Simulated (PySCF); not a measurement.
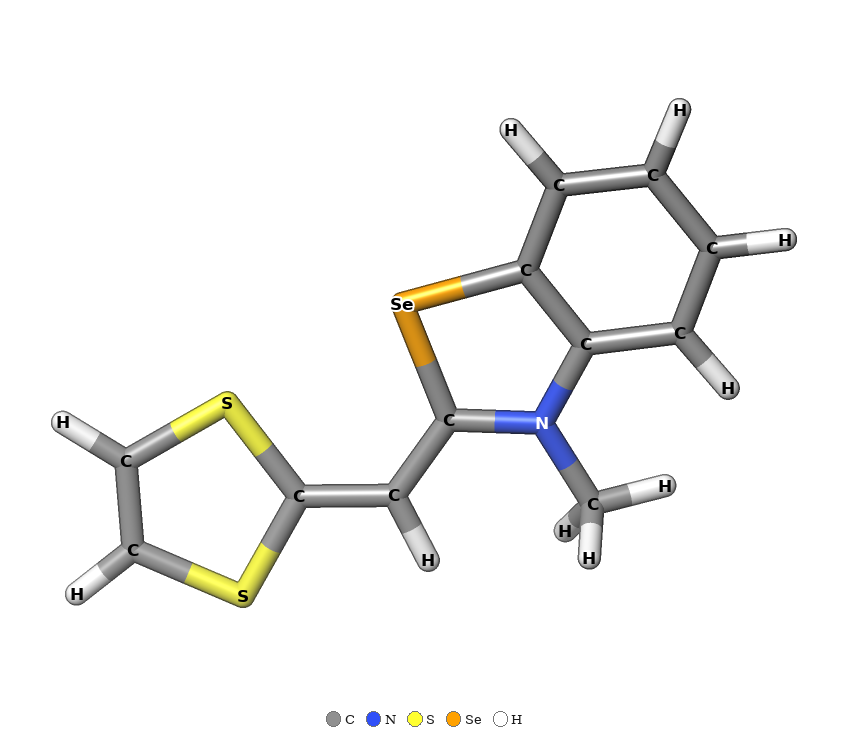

The species has charge +1 and is a spin singlet. The computed structure is the end point of a GFN2-xTB optimisation. No frequency run is at hand to confirm it as a minimum. Method: B3LYP/def2-SVP in toluene (IEF-PCM) (PySCF 2.14.0). Excitations: vertical, Tamm–Dancoff approximation.

What does the calculation give?

The species is C12H10NS2Se(+) (`C[n+]1c(C=C2SC=CS2)[se]c2ccccc21`).
- HOMO energy (Kohn–Sham orbital): −7.38 eV
- LUMO energy (Kohn–Sham orbital): −4.03 eV
- HOMO–LUMO gap: 3.34 eV
- lowest vertical singlet excitation: 3.25 eV
- its oscillator strength: 1.188

The geometry is semi-empirical. Around Se such bond lengths and angles can be off by a tenth of an ångström or more and by several degrees, and values that hang on the shape move with them.

The PySCF run behind this (26 atoms in its input) took 44 s of wall time on one thread of Arm Neoverse V1, with a peak memory of 0.72 GiB. The host was shared with other jobs.
